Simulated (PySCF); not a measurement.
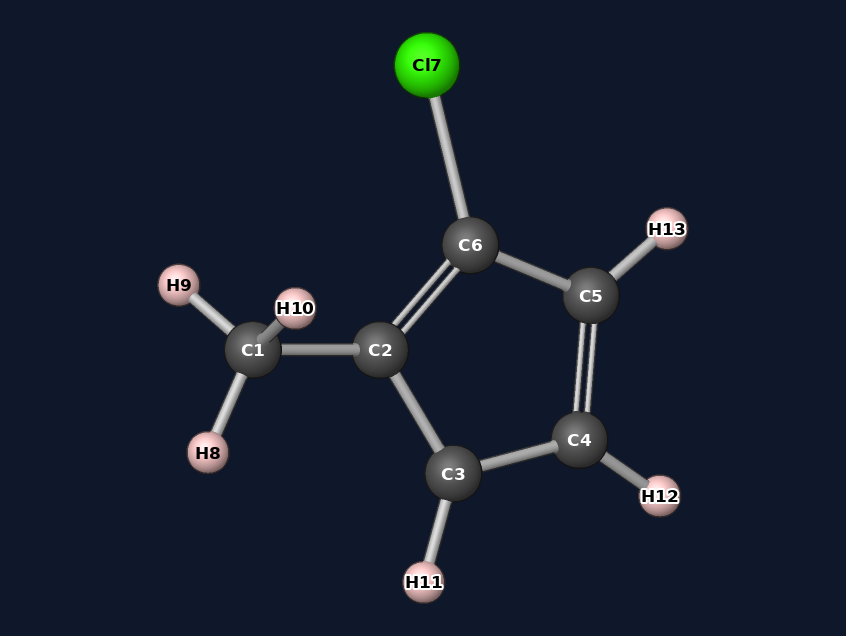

The questions are on isotropic NMR shieldings of the H atoms. Charge −1, singlet. Geometry: a frame of a GFN2-xTB molecular-dynamics simulation, not a minimum. Level of theory: GIAO PBE0/pcSseg-1 NMR shielding, non-relativistic, gas phase (PySCF 2.14.0).

> Which H atom is the most shielded (lowest chemical shift)?

H9 (30.32 ppm).

> Which H atom is the least shielded (highest chemical shift)?

H11 (26.13 ppm).

> How wide is the range of H shifts?

4.19 ppm.

List the isotropic NMR shieldings of the H atoms.

```
atom  σ (ppm)
  H8    29.52
  H9    30.32
 H10    27.16
 H11    26.13
 H12    26.39
 H13    26.42
```

The PBE0/pcSseg-1 NMR shielding run behind this (13 atoms in its input) took 44 s on one thread (processor not recorded).
